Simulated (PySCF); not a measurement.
## Excited-state calculation of C$_{4}$H$_{6}$N$_{2}$O

- system: C$_{4}$H$_{6}$N$_{2}$O
- method: TDDFT CAM-B3LYP/6-31++G**, vertical, gas phase, core orbitals frozen in the response (PySCF 2.14.0)

The geometry comes from this level: GFN2-xTB. It belongs to a series of runs on one base structure; here: CAM-B3LYP/6-31++G**; 25 states; grid level 4.

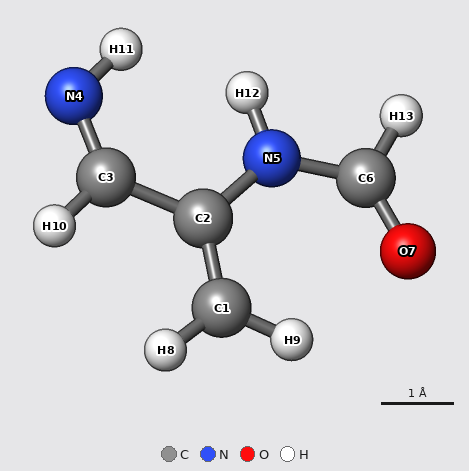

Figure 1. The input geometry (ball-and-stick view, seen at a tilt; atoms are numbered from 1 in the order of the input). Bond lengths as drawn: C–C 1.34 to 1.47 Å, C–H 1.07 to 1.11 Å, C–N 1.26 to 1.40 Å, C–O 1.20 Å and H–N 1.01 to 1.02 Å.

## Summary

| quantity | value |
| --- | --- |
| outcome | converged |
| total energy | −340.581949 hartree |
| HOMO | −8.58 eV |
| LUMO | −0.53 eV |
| dipole moment | 1.50 D |
| mean polarisability | 67.33 a.u. |
| lowest singlet excitation | 4.95 eV |
| hardware | 1 CPU thread, shared host |
| wall time | 97 s |
| peak memory | 0.77 GiB |

## Remarks

Settings noted for this run: CAM-B3LYP/6-31++G**; 25 states; grid level 4.

## Input
```
{"job": {"kind": "uv", "xc": "CAM-B3LYP", "basis": "6-31++G**", "nstates": 25, "ntriplets": 5, "tda": false, "grid": 4}, "charge": 0, "multiplicity": 1}
C     -0.303014     1.608183    -0.301651
C     -0.353880     0.280990    -0.150108
C     -1.592857    -0.452199    -0.458457
N     -1.850129    -1.681698    -0.389708
N      0.721047    -0.497818     0.295755
C      1.963970    -0.079684     0.643115
O      2.377125     1.048243     0.631642
H     -1.167247     2.146268    -0.648403
H      0.586136     2.170610    -0.085563
H     -2.407470     0.180413    -0.797433
H     -1.098221    -2.294846    -0.072901
H      0.529654    -1.490072     0.361051
H      2.590498    -0.937904     0.954933
```

The first line tells a small driver script what to run in PySCF; the rest is the geometry in Å.

Launch command:
```bash
OMP_NUM_THREADS=1 python <driver script> task.json out
```

## Output
```
coarse grid: 11280 points
cycle   1  E = -340.4577812732  dE =  1.419e+00  |g| = 8.969e-01  |ddm| = 4.913e+00
cycle   2  E = -340.1238006451  dE =  3.340e-01  |g| = 1.614e+00  |ddm| = 7.502e+00
cycle   3  E = -340.6347420550  dE = -5.109e-01  |g| = 1.085e-01  |ddm| = 4.090e+00
cycle   4  E = -340.6362375328  dE = -1.495e-03  |g| = 7.605e-02  |ddm| = 7.403e-01
cycle   5  E = -340.6373847674  dE = -1.147e-03  |g| = 1.720e-02  |ddm| = 1.712e-01
cycle   6  E = -340.6374497163  dE = -6.495e-05  |g| = 5.730e-03  |ddm| = 4.331e-02
cycle   7  E = -340.6374588015  dE = -9.085e-06  |g| = 1.920e-03  |ddm| = 1.687e-02
final grid: 292696 points
cycle   8  E = -340.5819439469  dE = -1.782e-05  |g| = 4.545e-03  |ddm| = 9.642e-02
cycle   9  E = -340.5819419891  dE =  1.958e-06  |g| = 5.887e-03  |ddm| = 2.023e-02
cycle  10  E = -340.5819489602  dE = -6.971e-06  |g| = 9.602e-04  |ddm| = 7.433e-03
cycle  11  E = -340.5819491442  dE = -1.840e-07  |g| = 2.249e-04  |ddm| = 1.495e-03
cycle  12  E = -340.5819491566  dE = -1.241e-08  |g| = 9.780e-05  |ddm| = 1.058e-03
cycle  13  E = -340.5819491592  dE = -2.599e-09  |g| = 2.147e-05  |ddm| = 4.292e-04
cycle  14  E = -340.5819491594  dE = -1.568e-10  |g| = 1.122e-05  |ddm| = 1.218e-04
```

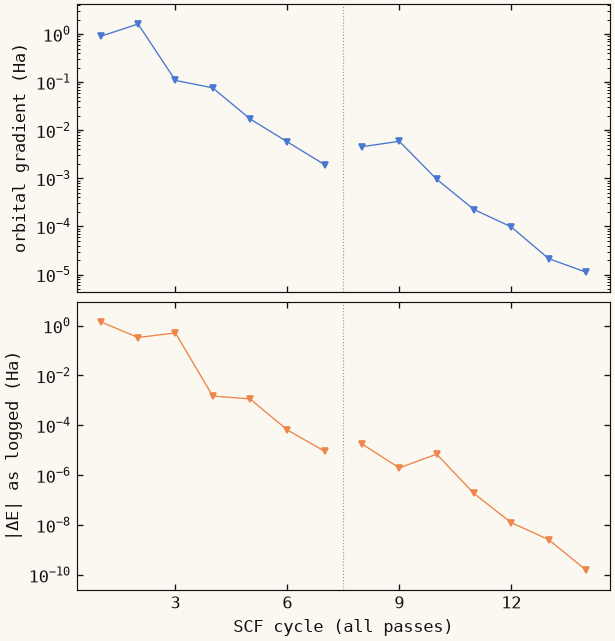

Figure 2. Convergence of the self-consistent field: orbital gradient and size of the energy change against the SCF cycle. The dotted line marks the change from a coarse to the final integration grid. The first 7 cycles use a coarse grid, the final grid takes over at cycle 8, and the field converges after 14 cycles in all.

```
converged SCF energy = -340.5819491594

Static polarisability (au): isotropic 67.331, principal 38.402 72.525 91.066

Singlet excitations
state   eV       nm        f      main configurations
  1   4.9516    250.4   0.00400   H-1->L 0.54, H-2->L 0.34
  2   5.3348    232.4   0.00256   H-2->L 0.31, H-1->L+3 0.29, H-1->L 0.16
  3   5.4566    227.2   0.22618   H->L 0.96
  4   5.9651    207.8   0.00145   H->L+1 0.92
  5   6.5467    189.4   0.19591   H->L+3 0.86
  6   6.6409    186.7   0.04958   H-1->L+1 0.55, H-2->L+1 0.27
  7   6.7009    185.0   0.02969   H->L+2 0.90
  8   6.7997    182.3   0.00004   H-2->L 0.25, H-1->L 0.25, H-1->L+3 0.19
  9   7.0222    176.6   0.00604   H-2->L+1 0.41, H-1->L+1 0.29, H-3->L 0.10
 10   7.3117    169.6   0.38779   H-3->L 0.81
 11   7.3451    168.8   0.01355   H->L+4 0.75, H->L+5 0.08
 12   7.5793    163.6   0.00611   H->L+5 0.54, H->L+6 0.23, H-3->L+1 0.08
 13   7.6211    162.7   0.04162   H-1->L+2 0.49, H-2->L+2 0.29
 14   7.6794    161.5   0.00208   H-2->L+3 0.40, H-1->L+3 0.34, H-2->L 0.08
 15   7.7525    159.9   0.00002   H->L+6 0.46, H->L+5 0.25, H->L+7 0.15
 16   7.8237    158.5   0.03965   H->L+8 0.91
 17   7.8678    157.6   0.00265   H-3->L+1 0.66, H->L+4 0.11
 18   7.9033    156.9   0.00967   H-1->L+4 0.31, H-2->L+4 0.18, H-1->L+6 0.12
 19   8.0788    153.5   0.05530   H-2->L+2 0.22, H-1->L+2 0.20, H-1->L+5 0.19
 20   8.1922    151.3   0.02297   H->L+9 0.90
 21   8.3199    149.0   0.00144   H->L+7 0.51, H->L+6 0.21, H->L+10 0.11
 22   8.4236    147.2   0.00231   H-2->L+4 0.30, H-1->L+4 0.27, H-2->L+7 0.09
 23   8.6035    144.1   0.00201   H-1->L+8 0.45, H-1->L+9 0.23, H-2->L+9 0.10
 24   8.7068    142.4   0.00195   H-1->L+6 0.22, H-1->L+2 0.18, H-2->L+2 0.17
 25   8.8066    140.8   0.00410   H-2->L+8 0.35, H-5->L 0.21, H-1->L+8 0.11

Triplet excitations (Tamm-Dancoff, eV): 3.2956 4.2171 4.8661 5.0609 5.6866
```

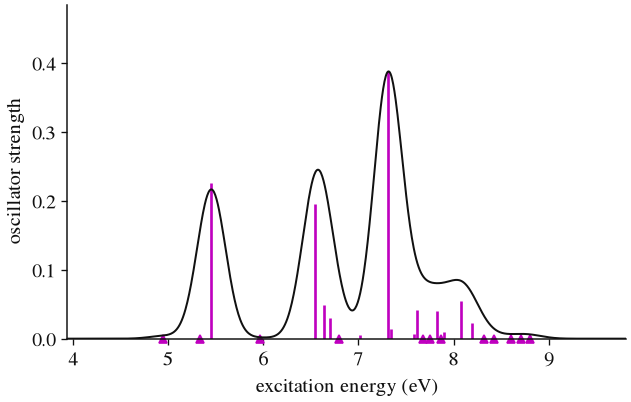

Figure 3. Computed excitations as sticks (degenerate states added up, dark ones marked on the axis), with a Gaussian envelope of 0.35 eV full width at half maximum, scaled to the tallest. Of the 25 states the lowest lies at 4.95 eV (f = 0.004); the strongest line is at 7.31 eV, or 170 nm (f = 0.388).

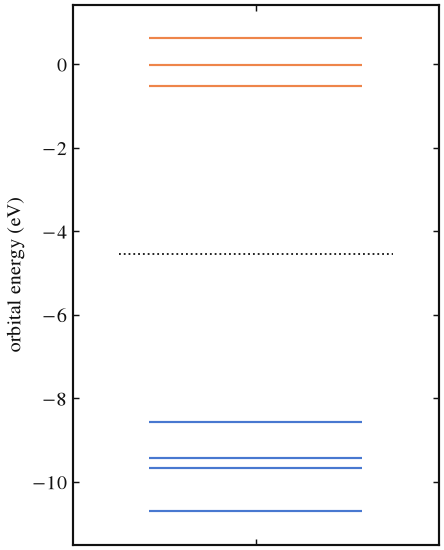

Figure 4. Orbital energies near the frontier; the dotted line parts filled from empty levels, and levels within 0.02 eV of each other stand side by side. Highest filled −8.58 eV, lowest empty −0.53 eV, 8.05 eV apart.

Hardware used: one thread of Arm Neoverse N1. The machine was shared with other jobs.
